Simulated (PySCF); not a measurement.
**Atomic calculation for Ga¹⁴⁺**

Ga¹⁴⁺, configuration 1s2 2s2 2p6 3s2 3p5, multiplicity 2. Computed at this level: unrestricted r2SCAN, even-tempered 19s12p5d4f, spin-free X2C-1e, Gaussian nucleus (PySCF).

Input:
```python
from pyscf import gto, scf, dft, mp, cc
mol = gto.M(atom="Ga 0 0 0", charge=14, spin=1, symmetry="D2h",
            basis=gto.etbs([(0, 19, 0.93, 2.5), (1, 12, 1.2, 2.5), (2, 5, 7.8, 2.7), (3, 4, 12, 2.7)]),
            nucmod="G")
mf = dft.UKS(mol, xc="R2SCAN").sfx2c1e()
mf.irrep_nelec = {'Ag': (3, 3), 'B1u': (2, 2), 'B2u': (2, 2), 'B3u': (2, 1)}
mf.kernel()
```

The script is an equivalent of what the driver set up; the driver started from orbitals of its own, so the log can be shorter than this script's would be, and it computed the properties (radii, ⟨L²⟩, response) afterwards. It held the occupations shell by shell, which the script's counts by irreducible representation don't always enforce.

Log (extracts):
```
damping factor = 0
level_shift factor = 0
DIIS = <class 'pyscf.scf.diis.CDIIS'>
diis_start_cycle = 1
diis_space = 10
diis_damp = 0
SCF conv_tol = 1e-09
SCF conv_tol_grad = None
number electrons alpha = 9  beta = 8
XC functionals = R2SCAN
    J. W. Furness, A. D. Kaplan, J. Ning, J. P. Perdew, and J. Sun.,  J. Phys. Chem. Lett. 11, 8208-8215 (2020)
    J. W. Furness, A. D. Kaplan, J. Ning, J. P. Perdew, and J. Sun.,  J. Phys. Chem. Lett. 11, 9248-9248 (2020)
    J. W. Furness, A. D. Kaplan, J. Ning, J. P. Perdew, and J. Sun.,  J. Phys. Chem. Lett. 11, 8208-8215 (2020)
    J. W. Furness, A. D. Kaplan, J. Ning, J. P. Perdew, and J. Sun.,  J. Phys. Chem. Lett. 11, 9248-9248 (2020)
cycle= 1 E= -1851.24154587374  delta_E= -0.0101  |g|= 0.0252  |ddm|= 0.0616
cycle= 2 E= -1851.24158070809  delta_E= -3.48e-05  |g|= 0.00217  |ddm|= 0.00374
cycle= 3 E= -1851.24158101764  delta_E= -3.1e-07  |g|= 0.00014  |ddm|= 0.000365
cycle= 4 E= -1851.2415810184  delta_E= -7.61e-10  |g|= 1.46e-05  |ddm|= 1.75e-05
converged SCF energy = -1851.2415810184  <S^2> = 0.75111408  2S+1 = 2.0011138
```

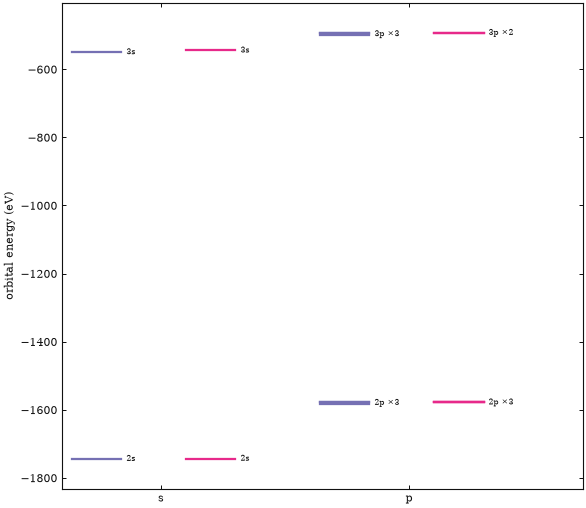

Fig. 1: Orbital energies of the mean field, from the top down to −1744 eV, by angular momentum, α spin at the left of each column and β at the right; ×n counts the orbitals under one label. The highest filled orbital is 3p β at −492.9 eV, the lowest empty one p β at −489.6 eV.

Summary:

```
      quantity                      value
       outcome                  converged
  total energy         −1851.2416 hartree
          ⟨S²⟩                      0.751
          ⟨L²⟩                       2.00
SCF iterations                          4
      hardware  1 CPU thread, shared host
      CPU time   0.92 s (integrals apart)
```
